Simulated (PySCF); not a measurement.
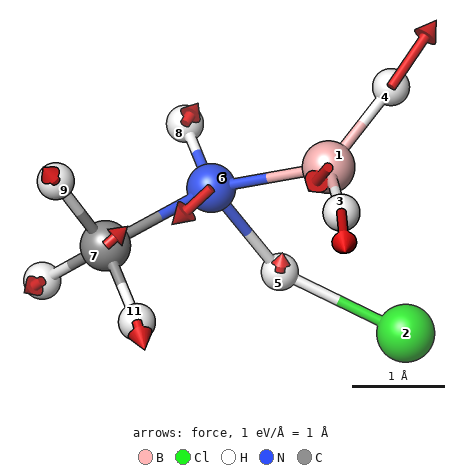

Starting geometry of CH7BClN (coarse preliminary run) with the computed forces as red arrows. Style: ball-and-stick. Shown from a free direction.

The reaction that was planned forms B1–N6, Cl2–H5 and breaks B1–Cl2, H5–N6 (atoms numbered from 1 in input order).

Level of theory: RKS PBE0-D4/def2-SVP, partitioned rational-function steps on a Bofill-updated Hessian (PySCF). 

**Is this structure relaxed? If not, where do the atoms go?**

It isn't relaxed: the largest force vector, on an H atom, is 0.98 eV/Å. The final displacements follow the starting forces only in part (cosine between the two patterns 0.31). After 3 geometry steps the energy has fallen by 1.13 kcal/mol. The largest moves after the best rigid fit, 0.083 Å, are those of H atoms. Largest moves by element: H 0.083 Å, Cl 0.066 Å, B 0.026 Å, N 0.022 Å, C 0.007 Å. Some distances before and after: B–H 1.166 → 1.203 Å, B–Cl 2.470 → 2.501 Å, Cl–H 1.528 → 1.502 Å, H–N 1.341 → 1.362 Å. Bond angles that change, for instance: C–N–H 111.3° → 113.8°.

A run of the PySCF calculation behind this (11 atoms in its input) took 25 s (wall time) on 4 threads of Arm Neoverse V2. The host was shared with other jobs, which can slow a run.
